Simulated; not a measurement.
**C2H7FMg: molecular dynamics (part 1 of 5)**

C2H7FMg, computed with RHF/def2-SVP.

It belongs to a series of runs on one base structure; here: dynamics from the highest image of the converged band. Figures and captions count atoms from 1; the log counts them from 0 in places.

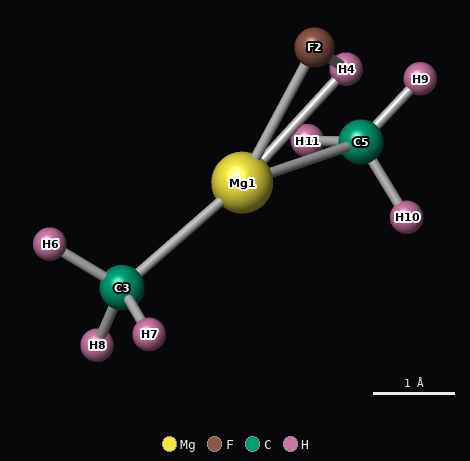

**Figure 1.** The structure as given in the input (ball-and-stick view, seen at a tilt; atoms are numbered from 1 in the order of the input). Sticks mark near contacts.

Input:
```yaml
crystal:
  periodic: [false, false, false]
  atoms:
    - { symbol: Mg, position_ang: [0.18547, 0.368361, 0.062542] }
    - { symbol: F, position_ang: [0.818705, 0.963617, -1.743242] }
    - { symbol: C, position_ang: [0.213876, 1.1032, 2.039139] }
    - { symbol: H, position_ang: [0.35667, 0.053954, -1.842803] }
    - { symbol: C, position_ang: [-0.427412, -1.276153, -1.352594] }
    - { symbol: H, position_ang: [-0.137921, 2.139198, 2.095217] }
    - { symbol: H, position_ang: [1.22154, 1.085865, 2.469008] }
    - { symbol: H, position_ang: [-0.426313, 0.510547, 2.701908] }
    - { symbol: H, position_ang: [-0.347042, -1.479279, -2.427558] }
    - { symbol: H, position_ang: [0.044257, -2.139669, -0.866274] }
    - { symbol: H, position_ang: [-1.501928, -1.329741, -1.13534] }
basis:
  gaussian: { orbitals: def2-SVP }
hamiltonian:
  xc: hf
md:
  timestep: 0.5
  n_steps: 200
  ensemble: nve
  temperature: 300.0
  initial_velocities: maxwell_boltzmann
  seed: 5535
```

Hardware: 2 threads of Arm Neoverse V1, 24 GiB of memory available, shared host.

Launch command:
```bash
dft run input.yaml --threads 2 --pin off --max-ram 3072MiB --backend cpu --events-out ev --progress --plain --runs-dir out
```

Output:
```
Engine: dft, aarch64-unknown-linux-gnu
Functional definition: HF
  exchange = exact_x
  correlation = 0
1002 factors; integrals over basis functions are off by at most 3.7e-4 eV
mean field evaluation 1: about -10299.8306 eV, gradient 3.6e1 eV
mean field evaluation 2: about -10299.9387 eV, gradient 3.6e1 eV
mean field evaluation 4: about -10302.9209 eV, gradient 2.6e0 eV
mean field evaluation 8: about -10302.9535 eV, gradient 2.0e-4 eV
mean field -10302.95354969 eV, -378.6265593583 hartree, gradient 3.2e-5 eV, S^2 0.000000; 0 other end points of the search recorded, 0 dependent functions left out
the calculation of the forces begins
reference -10302.95354969 eV, -378.6265593583 hartree; 20, 20 occupied and 75, 75 virtual orbitals, 1002 factors
md step     0: t =     0.00 fs  T =   300.0 K  F+E_penalty+E_count = -10302.95354969 eV  E_kin = 0.349002 eV  conserved = -10302.60454769 eV  (33 SCF iters)
these checks for a lower state are left out or cut short: starts, cluster_reference, orbital_swaps, neighbouring_geometries, increment
1002 factors; integrals over basis functions are off by at most 3.7e-4 eV
mean field evaluation 16: about -10302.9415 eV, gradient 9.0e-3 eV
mean field -10302.94151373 eV, -378.6261170448 hartree, gradient 7.9e-6 eV, S^2 0.000000; 0 other end points of the search recorded, 0 dependent functions left out
the calculation of the forces begins
reference -10302.94151373 eV, -378.6261170448 hartree; 20, 20 occupied and 75, 75 virtual orbitals, 1002 factors
md step     1: t =     0.50 fs  T =   289.7 K  F+E_penalty+E_count = -10302.94151373 eV  E_kin = 0.337071 eV  conserved = -10302.60444308 eV  (37 SCF iters)
[... from here on the SCF iterations and repeated set-up lines of each step are left out, up to the last step ...]
md step     2: t =     1.00 fs  T =   262.0 K  F+E_penalty+E_count = -10302.90858998 eV  E_kin = 0.304804 eV  conserved = -10302.60378601 eV  (37 SCF iters)
md step     3: t =     1.50 fs  T =   225.9 K  F+E_penalty+E_count = -10302.86559098 eV  E_kin = 0.262824 eV  conserved = -10302.60276707 eV  (37 SCF iters)
md step     4: t =     2.00 fs  T =   194.9 K  F+E_penalty+E_count = -10302.82853725 eV  E_kin = 0.226677 eV  conserved = -10302.60186030 eV  (37 SCF iters)
md step     5: t =     2.50 fs  T =   180.4 K  F+E_penalty+E_count = -10302.81140753 eV  E_kin = 0.209840 eV  conserved = -10302.60156767 eV  (37 SCF iters)
md step     6: t =     3.00 fs  T =   186.2 K  F+E_penalty+E_count = -10302.81869754 eV  E_kin = 0.216654 eV  conserved = -10302.60204376 eV  (37 SCF iters)
md step     7: t =     3.50 fs  T =   206.4 K  F+E_penalty+E_count = -10302.84314164 eV  E_kin = 0.240167 eV  conserved = -10302.60297443 eV  (37 SCF iters)
md step     8: t =     4.00 fs  T =   229.1 K  F+E_penalty+E_count = -10302.87030859 eV  E_kin = 0.266468 eV  conserved = -10302.60384083 eV  (37 SCF iters)
md step     9: t =     4.50 fs  T =   242.5 K  F+E_penalty+E_count = -10302.88635880 eV  E_kin = 0.282082 eV  conserved = -10302.60427691 eV  (36 SCF iters)
md step    10: t =     5.00 fs  T =   240.3 K  F+E_penalty+E_count = -10302.88378550 eV  E_kin = 0.279578 eV  conserved = -10302.60420763 eV  (36 SCF iters)
md step    11: t =     5.50 fs  T =   222.7 K  F+E_penalty+E_count = -10302.86288656 eV  E_kin = 0.259119 eV  conserved = -10302.60376724 eV  (36 SCF iters)
md step    12: t =     6.00 fs  T =   194.9 K  F+E_penalty+E_count = -10302.82994763 eV  E_kin = 0.226789 eV  conserved = -10302.60315887 eV  (37 SCF iters)
md step    13: t =     6.50 fs  T =   164.7 K  F+E_penalty+E_count = -10302.79416921 eV  E_kin = 0.191606 eV  conserved = -10302.60256321 eV  (37 SCF iters)
md step    14: t =     7.00 fs  T =   139.8 K  F+E_penalty+E_count = -10302.76478671 eV  E_kin = 0.162679 eV  conserved = -10302.60210747 eV  (37 SCF iters)
md step    15: t =     7.50 fs  T =   126.4 K  F+E_penalty+E_count = -10302.74895626 eV  E_kin = 0.147089 eV  conserved = -10302.60186765 eV  (37 SCF iters)
md step    16: t =     8.00 fs  T =   127.7 K  F+E_penalty+E_count = -10302.75045063 eV  E_kin = 0.148572 eV  conserved = -10302.60187894 eV  (37 SCF iters)
md step    17: t =     8.50 fs  T =   143.5 K  F+E_penalty+E_count = -10302.76905048 eV  E_kin = 0.166910 eV  conserved = -10302.60214055 eV  (37 SCF iters)
md step    18: t =     9.00 fs  T =   170.2 K  F+E_penalty+E_count = -10302.80056825 eV  E_kin = 0.197956 eV  conserved = -10302.60261235 eV  (35 SCF iters)
md step    19: t =     9.50 fs  T =   201.5 K  F+E_penalty+E_count = -10302.83756458 eV  E_kin = 0.234363 eV  conserved = -10302.60320127 eV  (37 SCF iters)
md step    20: t =    10.00 fs  T =   229.7 K  F+E_penalty+E_count = -10302.87093357 eV  E_kin = 0.267185 eV  conserved = -10302.60374901 eV  (37 SCF iters)
md step    21: t =    10.50 fs  T =   248.0 K  F+E_penalty+E_count = -10302.89249986 eV  E_kin = 0.288463 eV  conserved = -10302.60403679 eV  (37 SCF iters)
md step    22: t =    11.00 fs  T =   253.2 K  F+E_penalty+E_count = -10302.89844071 eV  E_kin = 0.294596 eV  conserved = -10302.60384450 eV  (37 SCF iters)
md step    23: t =    11.50 fs  T =   248.8 K  F+E_penalty+E_count = -10302.89254652 eV  E_kin = 0.289467 eV  conserved = -10302.60307929 eV  (37 SCF iters)
md step    24: t =    12.00 fs  T =   245.4 K  F+E_penalty+E_count = -10302.88736289 eV  E_kin = 0.285440 eV  conserved = -10302.60192318 eV  (37 SCF iters)
md step    25: t =    12.50 fs  T =   258.1 K  F+E_penalty+E_count = -10302.90116116 eV  E_kin = 0.300312 eV  conserved = -10302.60084941 eV  (36 SCF iters)
md step    26: t =    13.00 fs  T =   301.2 K  F+E_penalty+E_count = -10302.95074202 eV  E_kin = 0.350348 eV  conserved = -10302.60039394 eV  (36 SCF iters)
md step    27: t =    13.50 fs  T =   380.6 K  F+E_penalty+E_count = -10303.04354599 eV  E_kin = 0.442715 eV  conserved = -10302.60083078 eV  (36 SCF iters)
md step    28: t =    14.00 fs  T =   491.3 K  F+E_penalty+E_count = -10303.17370540 eV  E_kin = 0.571601 eV  conserved = -10302.60210423 eV  (36 SCF iters)
md step    29: t =    14.50 fs  T =   618.0 K  F+E_penalty+E_count = -10303.32304109 eV  E_kin = 0.718943 eV  conserved = -10302.60409795 eV  (36 SCF iters)
md step    30: t =    15.00 fs  T =   736.3 K  F+E_penalty+E_count = -10303.46336763 eV  E_kin = 0.856510 eV  conserved = -10302.60685748 eV  (36 SCF iters)
md step    31: t =    15.50 fs  T =   814.0 K  F+E_penalty+E_count = -10303.55719372 eV  E_kin = 0.946903 eV  conserved = -10302.61029066 eV  (36 SCF iters)
md step    32: t =    16.00 fs  T =   815.0 K  F+E_penalty+E_count = -10303.56137938 eV  E_kin = 0.948158 eV  conserved = -10302.61322110 eV  (36 SCF iters)
md step    33: t =    16.50 fs  T =   717.1 K  F+E_penalty+E_count = -10303.44688099 eV  E_kin = 0.834259 eV  conserved = -10302.61262186 eV  (36 SCF iters)
md step    34: t =    17.00 fs  T =   547.0 K  F+E_penalty+E_count = -10303.24205958 eV  E_kin = 0.636370 eV  conserved = -10302.60568969 eV  (37 SCF iters)
md step    35: t =    17.50 fs  T =   402.3 K  F+E_penalty+E_count = -10303.06414660 eV  E_kin = 0.468026 eV  conserved = -10302.59612100 eV  (37 SCF iters)
md step    36: t =    18.00 fs  T =   397.1 K  F+E_penalty+E_count = -10303.05626356 eV  E_kin = 0.461945 eV  conserved = -10302.59431885 eV  (38 SCF iters)
md step    37: t =    18.50 fs  T =   551.4 K  F+E_penalty+E_count = -10303.24420444 eV  E_kin = 0.641480 eV  conserved = -10302.60272428 eV  (37 SCF iters)
md step    38: t =    19.00 fs  T =   767.8 K  F+E_penalty+E_count = -10303.50478090 eV  E_kin = 0.893226 eV  conserved = -10302.61155504 eV  (60 SCF iters)
md step    39: t =    19.50 fs  T =   931.5 K  F+E_penalty+E_count = -10303.69770749 eV  E_kin = 1.083675 eV  conserved = -10302.61403234 eV  (36 SCF iters)
md step    40: t =    20.00 fs  T =   994.5 K  F+E_penalty+E_count = -10303.76862287 eV  E_kin = 1.156943 eV  conserved = -10302.61167962 eV  (37 SCF iters)
md step    41: t =    20.50 fs  T =   971.5 K  F+E_penalty+E_count = -10303.73834617 eV  E_kin = 1.130239 eV  conserved = -10302.60810705 eV  (36 SCF iters)
md step    42: t =    21.00 fs  T =   900.8 K  F+E_penalty+E_count = -10303.65314374 eV  E_kin = 1.047940 eV  conserved = -10302.60520400 eV  (37 SCF iters)
md step    43: t =    21.50 fs  T =   817.7 K  F+E_penalty+E_count = -10303.55455555 eV  E_kin = 0.951310 eV  conserved = -10302.60324602 eV  (36 SCF iters)
md step    44: t =    22.00 fs  T =   748.4 K  F+E_penalty+E_count = -10303.47253459 eV  E_kin = 0.870624 eV  conserved = -10302.60191049 eV  (37 SCF iters)
md step    45: t =    22.50 fs  T =   711.3 K  F+E_penalty+E_count = -10303.42841035 eV  E_kin = 0.827458 eV  conserved = -10302.60095247 eV  (36 SCF iters)
md step    46: t =    23.00 fs  T =   719.6 K  F+E_penalty+E_count = -10303.43752227 eV  E_kin = 0.837092 eV  conserved = -10302.60043070 eV  (35 SCF iters)
md step    47: t =    23.50 fs  T =   780.0 K  F+E_penalty+E_count = -10303.50796257 eV  E_kin = 0.907396 eV  conserved = -10302.60056682 eV  (36 SCF iters)
md step    48: t =    24.00 fs  T =   890.4 K  F+E_penalty+E_count = -10303.63731244 eV  E_kin = 1.035857 eV  conserved = -10302.60145581 eV  (37 SCF iters)
md step    49: t =    24.50 fs  T =  1038.8 K  F+E_penalty+E_count = -10303.81138956 eV  E_kin = 1.208437 eV  conserved = -10302.60295230 eV  (36 SCF iters)
md step    50: t =    25.00 fs  T =  1204.9 K  F+E_penalty+E_count = -10304.00657300 eV  E_kin = 1.401736 eV  conserved = -10302.60483727 eV  (37 SCF iters)
md step    51: t =    25.50 fs  T =  1363.7 K  F+E_penalty+E_count = -10304.19343535 eV  E_kin = 1.586447 eV  conserved = -10302.60698843 eV  (37 SCF iters)
md step    52: t =    26.00 fs  T =  1487.2 K  F+E_penalty+E_count = -10304.33933844 eV  E_kin = 1.730088 eV  conserved = -10302.60925079 eV  (37 SCF iters)
md step    53: t =    26.50 fs  T =  1548.0 K  F+E_penalty+E_count = -10304.41184309 eV  E_kin = 1.800833 eV  conserved = -10302.61101053 eV  (36 SCF iters)
md step    54: t =    27.00 fs  T =  1528.3 K  F+E_penalty+E_count = -10304.38880736 eV  E_kin = 1.777923 eV  conserved = -10302.61088433 eV  (36 SCF iters)
md step    55: t =    27.50 fs  T =  1436.5 K  F+E_penalty+E_count = -10304.27851826 eV  E_kin = 1.671080 eV  conserved = -10302.60743845 eV  (37 SCF iters)
md step    56: t =    28.00 fs  T =  1320.5 K  F+E_penalty+E_count = -10304.13769032 eV  E_kin = 1.536178 eV  conserved = -10302.60151269 eV  (36 SCF iters)
md step    57: t =    28.50 fs  T =  1253.1 K  F+E_penalty+E_count = -10304.05526892 eV  E_kin = 1.457785 eV  conserved = -10302.59748355 eV  (36 SCF iters)
md step    58: t =    29.00 fs  T =  1281.4 K  F+E_penalty+E_count = -10304.08976106 eV  E_kin = 1.490702 eV  conserved = -10302.59905870 eV  (36 SCF iters)
md step    59: t =    29.50 fs  T =  1387.8 K  F+E_penalty+E_count = -10304.21877062 eV  E_kin = 1.614502 eV  conserved = -10302.60426861 eV  (36 SCF iters)
md step    60: t =    30.00 fs  T =  1509.9 K  F+E_penalty+E_count = -10304.36497206 eV  E_kin = 1.756564 eV  conserved = -10302.60840787 eV  (36 SCF iters)
md step    61: t =    30.50 fs  T =  1592.4 K  F+E_penalty+E_count = -10304.46201300 eV  E_kin = 1.852547 eV  conserved = -10302.60946615 eV  (36 SCF iters)
md step    62: t =    31.00 fs  T =  1615.2 K  F+E_penalty+E_count = -10304.48732173 eV  E_kin = 1.878999 eV  conserved = -10302.60832246 eV  (36 SCF iters)
md step    63: t =    31.50 fs  T =  1587.5 K  F+E_penalty+E_count = -10304.45319804 eV  E_kin = 1.846791 eV  conserved = -10302.60640674 eV  (36 SCF iters)
md step    64: t =    32.00 fs  T =  1531.8 K  F+E_penalty+E_count = -10304.38658617 eV  E_kin = 1.782051 eV  conserved = -10302.60453480 eV  (36 SCF iters)
md step    65: t =    32.50 fs  T =  1472.4 K  F+E_penalty+E_count = -10304.31592643 eV  E_kin = 1.712954 eV  conserved = -10302.60297261 eV  (36 SCF iters)
md step    66: t =    33.00 fs  T =  1430.4 K  F+E_penalty+E_count = -10304.26584913 eV  E_kin = 1.664029 eV  conserved = -10302.60181968 eV  (36 SCF iters)
md step    67: t =    33.50 fs  T =  1421.3 K  F+E_penalty+E_count = -10304.25470613 eV  E_kin = 1.653462 eV  conserved = -10302.60124381 eV  (36 SCF iters)
md step    68: t =    34.00 fs  T =  1452.9 K  F+E_penalty+E_count = -10304.29161059 eV  E_kin = 1.690169 eV  conserved = -10302.60144142 eV  (36 SCF iters)
md step    69: t =    34.50 fs  T =  1522.4 K  F+E_penalty+E_count = -10304.37347086 eV  E_kin = 1.771024 eV  conserved = -10302.60244715 eV  (36 SCF iters)
md step    70: t =    35.00 fs  T =  1616.5 K  F+E_penalty+E_count = -10304.48459935 eV  E_kin = 1.880536 eV  conserved = -10302.60406323 eV  (36 SCF iters)
md step    71: t =    35.50 fs  T =  1713.9 K  F+E_penalty+E_count = -10304.59985460 eV  E_kin = 1.993853 eV  conserved = -10302.60600181 eV  (36 SCF iters)
md step    72: t =    36.00 fs  T =  1789.2 K  F+E_penalty+E_count = -10304.68943887 eV  E_kin = 2.081439 eV  conserved = -10302.60799983 eV  (62 SCF iters)
md step    73: t =    36.50 fs  T =  1817.4 K  F+E_penalty+E_count = -10304.72386883 eV  E_kin = 2.114219 eV  conserved = -10302.60964978 eV  (35 SCF iters)
md step    74: t =    37.00 fs  T =  1780.5 K  F+E_penalty+E_count = -10304.68140902 eV  E_kin = 2.071350 eV  conserved = -10302.61005875 eV  (37 SCF iters)
md step    75: t =    37.50 fs  T =  1679.7 K  F+E_penalty+E_count = -10304.56199802 eV  E_kin = 1.954007 eV  conserved = -10302.60799077 eV  (36 SCF iters)
md step    76: t =    38.00 fs  T =  1547.7 K  F+E_penalty+E_count = -10304.40381123 eV  E_kin = 1.800494 eV  conserved = -10302.60331758 eV  (36 SCF iters)
md step    77: t =    38.50 fs  T =  1446.0 K  F+E_penalty+E_count = -10304.28100235 eV  E_kin = 1.682179 eV  conserved = -10302.59882300 eV  (36 SCF iters)
md step    78: t =    39.00 fs  T =  1428.9 K  F+E_penalty+E_count = -10304.26081172 eV  E_kin = 1.662275 eV  conserved = -10302.59853641 eV  (36 SCF iters)
md step    79: t =    39.50 fs  T =  1499.5 K  F+E_penalty+E_count = -10304.34713992 eV  E_kin = 1.744399 eV  conserved = -10302.60274047 eV  (36 SCF iters)
md step    80: t =    40.00 fs  T =  1606.8 K  F+E_penalty+E_count = -10304.47683735 eV  E_kin = 1.869308 eV  conserved = -10302.60752962 eV  (37 SCF iters)
md step    81: t =    40.50 fs  T =  1688.7 K  F+E_penalty+E_count = -10304.57426028 eV  E_kin = 1.964514 eV  conserved = -10302.60974617 eV  (37 SCF iters)
md step    82: t =    41.00 fs  T =  1710.3 K  F+E_penalty+E_count = -10304.59898681 eV  E_kin = 1.989692 eV  conserved = -10302.60929479 eV  (36 SCF iters)
md step    83: t =    41.50 fs  T =  1670.8 K  F+E_penalty+E_count = -10304.55130195 eV  E_kin = 1.943763 eV  conserved = -10302.60753874 eV  (36 SCF iters)
md step    84: t =    42.00 fs  T =  1588.9 K  F+E_penalty+E_count = -10304.45405716 eV  E_kin = 1.848446 eV  conserved = -10302.60561104 eV  (37 SCF iters)
md step    85: t =    42.50 fs  T =  1488.4 K  F+E_penalty+E_count = -10304.33546537 eV  E_kin = 1.731470 eV  conserved = -10302.60399497 eV  (36 SCF iters)
md step    86: t =    43.00 fs  T =  1390.8 K  F+E_penalty+E_count = -10304.22071764 eV  E_kin = 1.617971 eV  conserved = -10302.60274714 eV  (36 SCF iters)
md step    87: t =    43.50 fs  T =  1313.6 K  F+E_penalty+E_count = -10304.13003682 eV  E_kin = 1.528219 eV  conserved = -10302.60181809 eV  (36 SCF iters)
md step    88: t =    44.00 fs  T =  1269.9 K  F+E_penalty+E_count = -10304.07862294 eV  E_kin = 1.477357 eV  conserved = -10302.60126613 eV  (37 SCF iters)
md step    89: t =    44.50 fs  T =  1267.1 K  F+E_penalty+E_count = -10304.07537858 eV  E_kin = 1.474115 eV  conserved = -10302.60126352 eV  (36 SCF iters)
md step    90: t =    45.00 fs  T =  1305.2 K  F+E_penalty+E_count = -10304.12031956 eV  E_kin = 1.518407 eV  conserved = -10302.60191240 eV  (36 SCF iters)
md step    91: t =    45.50 fs  T =  1375.3 K  F+E_penalty+E_count = -10304.20312570 eV  E_kin = 1.599999 eV  conserved = -10302.60312716 eV  (36 SCF iters)
md step    92: t =    46.00 fs  T =  1461.3 K  F+E_penalty+E_count = -10304.30466787 eV  E_kin = 1.700003 eV  conserved = -10302.60466453 eV  (36 SCF iters)
md step    93: t =    46.50 fs  T =  1542.6 K  F+E_penalty+E_count = -10304.40087483 eV  E_kin = 1.794617 eV  conserved = -10302.60625734 eV  (36 SCF iters)
md step    94: t =    47.00 fs  T =  1598.5 K  F+E_penalty+E_count = -10304.46723218 eV  E_kin = 1.859654 eV  conserved = -10302.60757840 eV  (37 SCF iters)
md step    95: t =    47.50 fs  T =  1612.8 K  F+E_penalty+E_count = -10304.48433217 eV  E_kin = 1.876266 eV  conserved = -10302.60806615 eV  (36 SCF iters)
md step    96: t =    48.00 fs  T =  1581.2 K  F+E_penalty+E_count = -10304.44645771 eV  E_kin = 1.839458 eV  conserved = -10302.60699996 eV  (37 SCF iters)
md step    97: t =    48.50 fs  T =  1519.0 K  F+E_penalty+E_count = -10304.37136035 eV  E_kin = 1.767114 eV  conserved = -10302.60424588 eV  (37 SCF iters)
md step    98: t =    49.00 fs  T =  1460.7 K  F+E_penalty+E_count = -10304.30048557 eV  E_kin = 1.699281 eV  conserved = -10302.60120503 eV  (37 SCF iters)
md step    99: t =    49.50 fs  T =  1442.1 K  F+E_penalty+E_count = -10304.27787046 eV  E_kin = 1.677673 eV  conserved = -10302.60019776 eV  (37 SCF iters)
md step   100: t =    50.00 fs  T =  1474.9 K  F+E_penalty+E_count = -10304.31782913 eV  E_kin = 1.715827 eV  conserved = -10302.60200252 eV  (36 SCF iters)
md step   101: t =    50.50 fs  T =  1538.1 K  F+E_penalty+E_count = -10304.39421901 eV  E_kin = 1.789313 eV  conserved = -10302.60490619 eV  (35 SCF iters)
md step   102: t =    51.00 fs  T =  1596.2 K  F+E_penalty+E_count = -10304.46370929 eV  E_kin = 1.856914 eV  conserved = -10302.60679520 eV  (37 SCF iters)
md step   103: t =    51.50 fs  T =  1623.8 K  F+E_penalty+E_count = -10304.49605023 eV  E_kin = 1.889024 eV  conserved = -10302.60702635 eV  (36 SCF iters)
md step   104: t =    52.00 fs  T =  1615.1 K  F+E_penalty+E_count = -10304.48507120 eV  E_kin = 1.878899 eV  conserved = -10302.60617197 eV  (36 SCF iters)
md step   105: t =    52.50 fs  T =  1578.9 K  F+E_penalty+E_count = -10304.44179849 eV  E_kin = 1.836792 eV  conserved = -10302.60500623 eV  (36 SCF iters)
md step   106: t =    53.00 fs  T =  1529.6 K  F+E_penalty+E_count = -10304.38337704 eV  E_kin = 1.779410 eV  conserved = -10302.60396682 eV  (36 SCF iters)
md step   107: t =    53.50 fs  T =  1481.1 K  F+E_penalty+E_count = -10304.32616253 eV  E_kin = 1.723022 eV  conserved = -10302.60314074 eV  (61 SCF iters)
md step   108: t =    54.00 fs  T =  1445.2 K  F+E_penalty+E_count = -10304.28377947 eV  E_kin = 1.681296 eV  conserved = -10302.60248359 eV  (37 SCF iters)
md step   109: t =    54.50 fs  T =  1431.4 K  F+E_penalty+E_count = -10304.26718885 eV  E_kin = 1.665147 eV  conserved = -10302.60204186 eV  (36 SCF iters)
md step   110: t =    55.00 fs  T =  1445.5 K  F+E_penalty+E_count = -10304.28363848 eV  E_kin = 1.681633 eV  conserved = -10302.60200571 eV  (36 SCF iters)
md step   111: t =    55.50 fs  T =  1488.2 K  F+E_penalty+E_count = -10304.33379128 eV  E_kin = 1.731236 eV  conserved = -10302.60255510 eV  (36 SCF iters)
md step   112: t =    56.00 fs  T =  1552.0 K  F+E_penalty+E_count = -10304.40920468 eV  E_kin = 1.805529 eV  conserved = -10302.60367608 eV  (36 SCF iters)
md step   113: t =    56.50 fs  T =  1622.6 K  F+E_penalty+E_count = -10304.49275337 eV  E_kin = 1.887616 eV  conserved = -10302.60513707 eV  (36 SCF iters)
md step   114: t =    57.00 fs  T =  1681.2 K  F+E_penalty+E_count = -10304.56243001 eV  E_kin = 1.955862 eV  conserved = -10302.60656763 eV  (36 SCF iters)
```

The run behind this (11 atoms in its input) needed 2.6 min of wall time on 2 threads of Arm Neoverse V1. The machine was shared, so the time is rough. The program was a development build.
